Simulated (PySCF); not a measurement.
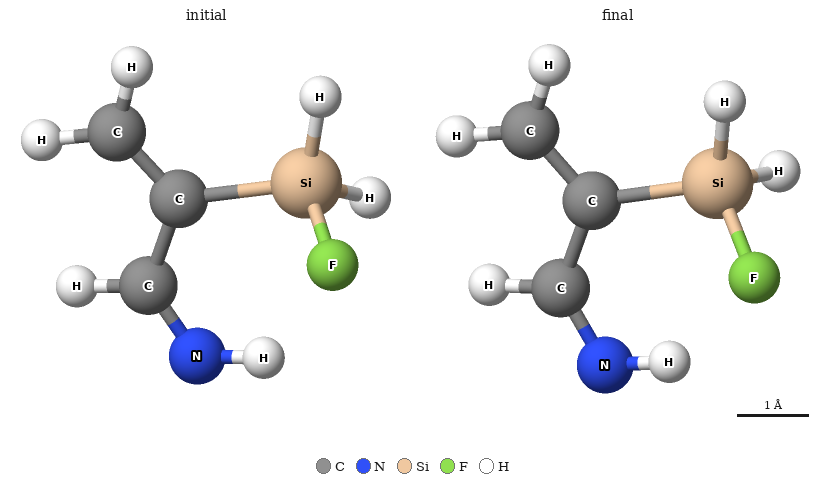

The structure of C3H6FNSi before (left) and after (right) a relaxation, at one scale.

Style: ball-and-stick. Shown at a tilt.

The start comes from GFN2-xTB. Its atoms were then displaced at random by about 0.01 Å.

The calculation used PBE0-D3(BJ)/def2-SVP geometry optimisation, gas phase in PySCF 2.14.0, density-fitted response routines. 

### Describe what moved and what it gained.

The largest move after the best rigid fit is that of an H atom, 0.38 Å. Largest moves by element: H 0.38 Å, F 0.36 Å, N 0.18 Å, C 0.05 Å, Si 0.02 Å. Among the contacts that change: H–Si 1.444 → 1.489 Å, C–H 1.067 → 1.106 Å, C–N 1.238 → 1.270 Å, C–C 1.318 → 1.345 Å. Among the angles between lasting bonds that change: C–N–H 119.5° → 111.4°, F–Si–H 104.0° → 109.1°, H–Si–H 115.4° → 111.3°. Over 13 geometry steps the energy falls by 5.33 kcal/mol.

Timing: the PBE0-D3(BJ)/def2-SVP geometry optimisation behind this (12 atoms in its input) needed 78 s (wall time) on one thread of Arm Neoverse V1, with a peak memory of 0.48 GiB. The host was shared with other jobs.
